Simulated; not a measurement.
Input file:

```
crystal:
  periodic: [false, false, false]
  atoms:
    - {symbol: Ti, position_ang: [1.378242, -0.191076, -2.112307]}
    - {symbol: O, position_ang: [0.991772, 0.259238, -0.378547]}
    - {symbol: C, position_ang: [-0.107425, 0.125649, 0.505615]}
    - {symbol: C, position_ang: [-0.990494, -1.074660, 0.109017]}
    - {symbol: C, position_ang: [0.471664, -0.082614, 1.916945]}
    - {symbol: C, position_ang: [-0.922057, 1.430328, 0.433311]}
    - {symbol: H, position_ang: [-1.818216, -1.224563, 0.835522]}
    - {symbol: H, position_ang: [-1.424540, -0.904278, -0.898059]}
    - {symbol: H, position_ang: [-0.377702, -1.997344, 0.057487]}
    - {symbol: H, position_ang: [1.073082, -1.013882, 1.941769]}
    - {symbol: H, position_ang: [-0.329072, -0.155337, 2.683399]}
    - {symbol: H, position_ang: [1.139773, 0.763268, 2.178499]}
    - {symbol: H, position_ang: [-1.252507, 1.588632, -0.612985]}
    - {symbol: H, position_ang: [-0.286949, 2.290641, 0.728569]}
    - {symbol: H, position_ang: [-1.811585, 1.398950, 1.098041]}
    - {symbol: Cl, position_ang: [3.251425, 0.762949, -3.048066]}
    - {symbol: Cl, position_ang: [-0.536318, 0.528997, -3.238280]}
    - {symbol: Cl, position_ang: [1.550889, -2.504928, -2.199909]}
basis:
  gaussian: {orbitals: def2-TZVP, initial_orbitals: start.molden}
total_charge: -1
magnetization: {spin_polarized: true, initial_magnetization: 1}
hamiltonian: {xc: pbe0, dispersion: d4}
scf: {omitted_lower_state_checks: [starts]}
output: {orbitals: {seedname: orbitals}}
```

Run with:

```sh
dft run in.yaml --threads 2 --pin off --events-out ev --progress --plain --max-ram 32768MiB --backend cuda --devices 0, --max-vram 18GiB
```

Geometry: PBE-D4/def2-SVP.

These are results of UKS PBE0-D4/def2-TZVP, not measurements.

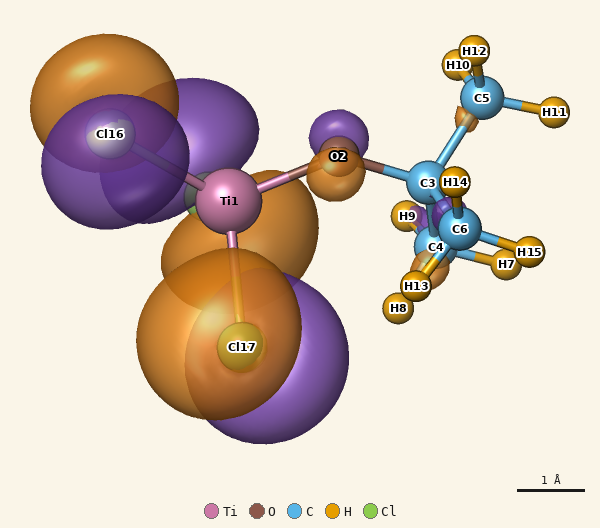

C4H9Cl3OTi (charge −1, doublet). The HOMO−1 (β) at ±0.06 Å⁻³ᐟ² (orange and purple are the two phases), seen at an oblique angle.

Q: Where does this orbital lie, and at what energy?

A: Its weight (Hirshfeld) is mainly on Cl17 (about 40 %), Cl18 (about 35 %) and Cl16 (about 20 %); largely a combination of lone pairs on Cl17, Cl18 and Cl16. Its energy is −4.19 eV.

The PBE0-D4/def2-TZVP single point behind this (18 atoms in its input) took 11 s of wall time on one NVIDIA H100 GPU, with 2 threads of AMD EPYC 7R13. The host and GPU were shared, so the time is rough. The program was a development build.
